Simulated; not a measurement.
# Calculations on C₂H₈Ge

### Relaxation

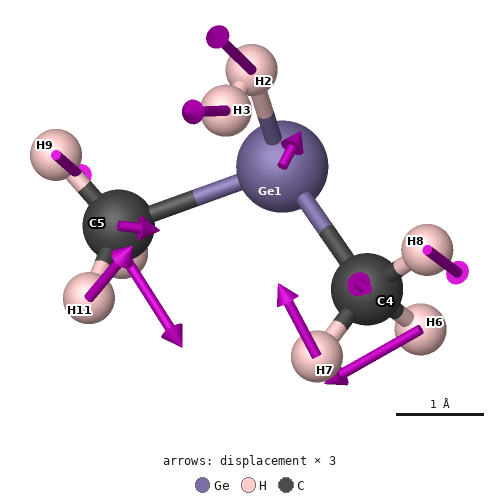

This is a relaxation of C2H8Ge (started from a transition state, displaced along its imaginary mode). The starting structure is drawn; purple arrows show the displacements, magnified 3 times. The two geometries are superimposed by the best rigid fit.

Style: ball-and-stick. Shown at a tilt.

Method: RKS PBE0-D4/def2-TZVP. Settings: force threshold 0.005 eV/Å; at most 200 steps.

Question: Which element moves most?

Answer: Hydrogen: up to 0.47 Å, against 0.17 Å for germanium.

Question: Describe the change and its energy.

Answer: An H atom moves most after the best rigid fit: 0.47 Å. By element the largest moves are H 0.47 Å, Ge 0.17 Å, C 0.17 Å. Near-neighbour distances that change, for instance: Ge–H 1.800 → 2.258 Å, Ge–H 1.972 → 2.390 Å, H–H 0.674 → 0.760 Å, C–Ge 2.028 → 2.002 Å. Among the angles between lasting bonds that change: C–Ge–C 106.6° → 97.1°, Ge–C–H 118.7° → 114.7°, Ge–C–H 101.0° → 104.9°. Among other motions, groups turn about C–Ge by about 20°, C–Ge by about 20°. The energy falls by 42.3 kJ/mol in 10 accepted moves (11 points after the start). The largest force component goes from 3.9 to 0.0019 eV/Å. The line search rejected the trial step at point 9 of the run, counted from 0.

### Relaxation

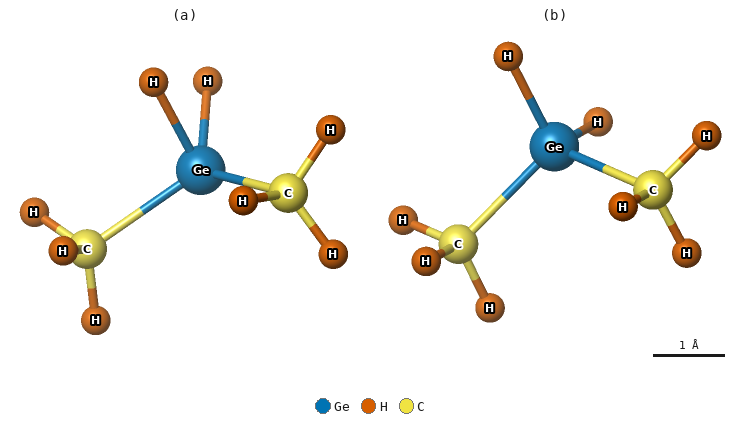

The structure of C$_{2}$H$_{8}$Ge (started from a transition state, displaced along its imaginary mode) before (left) and after (right) a relaxation, at one scale.

Style: ball-and-stick. Shown at a tilt.

Computed with RKS PBE0-D4/def2-TZVP.

Input file:
```yaml
crystal:
  periodic: [false, false, false]
  atoms:
    - {symbol: Ge, position_ang: [-0.454918, -0.543689, 0.176643]}
    - {symbol: H, position_ang: [-0.853231, -2.018216, 0.157879]}
    - {symbol: H, position_ang: [0.529369, -1.467541, -0.570497]}
    - {symbol: C, position_ang: [0.845446, 0.144568, 1.475654]}
    - {symbol: C, position_ang: [-0.836050, 0.634804, -1.345839]}
    - {symbol: H, position_ang: [0.476679, 0.882770, 2.177254]}
    - {symbol: H, position_ang: [1.644727, 0.584077, 0.871630]}
    - {symbol: H, position_ang: [1.247564, -0.711894, 2.011662]}
    - {symbol: H, position_ang: [-1.229096, 0.010188, -2.144544]}
    - {symbol: H, position_ang: [-1.509172, 1.461569, -1.154730]}
    - {symbol: H, position_ang: [0.138783, 1.023265, -1.655112]}
basis:
  gaussian: {orbitals: def2-TZVP}
hamiltonian: {xc: pbe0, dispersion: d4}
relax: {f_tol: 0.005, max_steps: 200}
```

> What changed between the two?

The energy falls by 154.2 kJ/mol in 8 geometry steps. Largest force component: 1.7 eV/Å at the start, 0.0015 eV/Å at the end. The largest move after the best rigid fit is that of H2, 0.69 Å. By element the largest moves are H 0.69 Å, Ge 0.49 Å, C 0.09 Å. Some distances before and after: Ge1–H2 1.527 → 1.544 Å, C4–H6 1.083 → 1.091 Å, Ge1–C4 1.963 → 1.955 Å. Bond angles that change, for instance: H2–Ge1–H3 65.3° → 107.9°, H3–Ge1–C4 96.2° → 109.6°, H2–Ge1–C4 121.3° → 109.6°. The run took of the order of 70 core-seconds on a shared host.

### Reaction

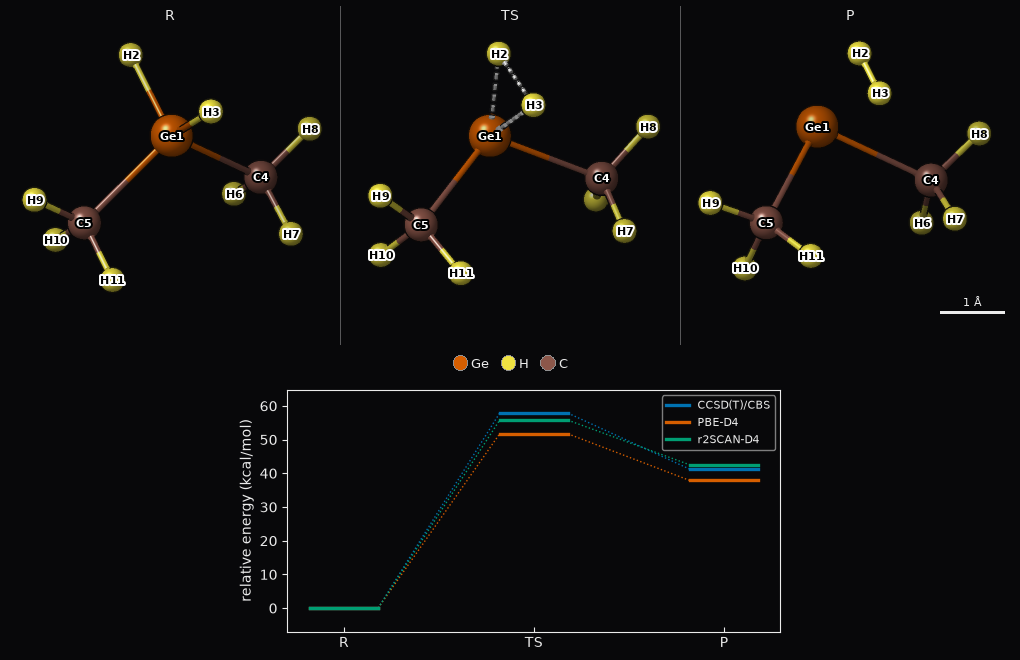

A reaction step of C2H8Ge, with its energy diagram. Style: ball-and-stick. Shown at a tilt. Dashed sticks mark bonds that form or break.

Stationary points at PBE0-D4/def2-TZVP, single-point energies with CCSD(T)/CBS, PBE-D4, r2SCAN-D4 (def2-TZVPP where no basis is named). The energies are electronic, without zero-point or thermal terms, and both ends are the minima reached downhill from the saddle, with any fragments still in contact. CCSD(T)/CBS stands for a frozen-core estimate: MP2 correlation extrapolated from def2-TZVPP and def2-QZVPP, CCSD(T) minus MP2 from the smaller set.

Question: What happens, and what does it cost?

Answer: Counted by bonded pieces, R holds C₂H₈Ge and P holds C₂H₆Ge + H₂. From R over the saddle to P, a bond forms: H2–H3 (2.50 → 1.17 → 0.76 Å). Bonds break: Ge1–H2 (1.54 → 1.58 → 2.26 Å), Ge1–H3 (1.54 → 1.75 → 2.39 Å). The saddle has one imaginary mode, 1205i cm⁻¹. With CCSD(T)/CBS the barrier is 57.9 kcal/mol from R and 16.6 kcal/mol from P, and P lies 41.3 kcal/mol above R. By Pauling bond orders of the changing bonds the saddle lies closer to R, the lower end, against what Hammond's postulate suggests.

```tsv
level	barrier from R (kcal/mol)	barrier from P (kcal/mol)	P less R (kcal/mol)
CCSD(T)/CBS	57.9	16.6	41.3
PBE-D4	51.7	13.8	37.9
r2SCAN-D4	55.8	13.2	42.5
```

Against CCSD(T)/CBS, r2SCAN-D4 comes closest on the barrier from R (−2.1 kcal/mol) and PBE-D4 misses most (−6.1 kcal/mol).
